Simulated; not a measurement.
```xyz
6
charge 0, multiplicity 2
O     0.2815    1.2497    0.2681
B    -0.1776    0.0266   -0.6481
Al   -0.6025   -1.8328   -0.0030
H    -1.1302   -2.9964   -0.9677
H     1.0419    1.7086   -0.1135
H     0.5092    0.9306    1.1527
```

What structure does this define?

It has 6 atoms: 1 aluminium, 1 boron, 3 hydrogen and 1 oxygen (AlBH₃O). The point group is C1. It is an open-shell species. Coordination: 1 O trigonal pyramidal; 1 B bent; 1 Al bent.

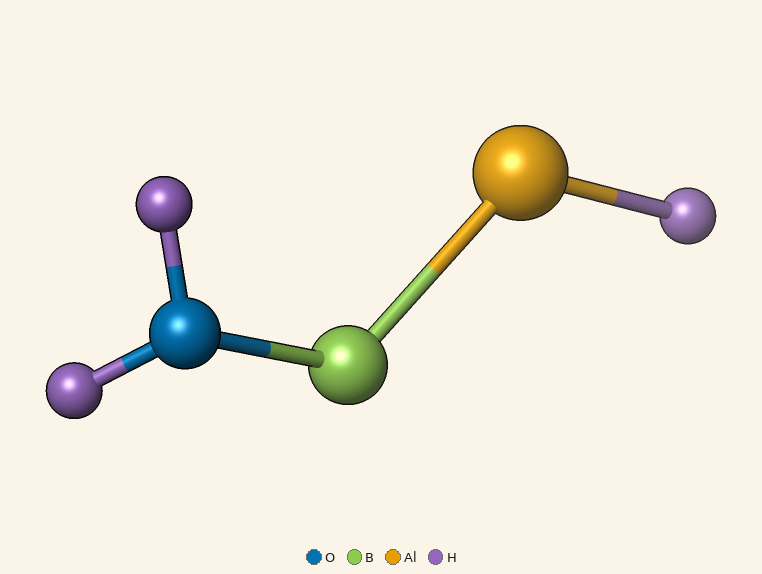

Source: calculation with the program.

The PBE-D4/def2-TZVPP run behind this (6 atoms in its input) took 7.5 s of wall time on 2 threads of Arm Neoverse V2. The host was shared with other jobs. The program was a development build.
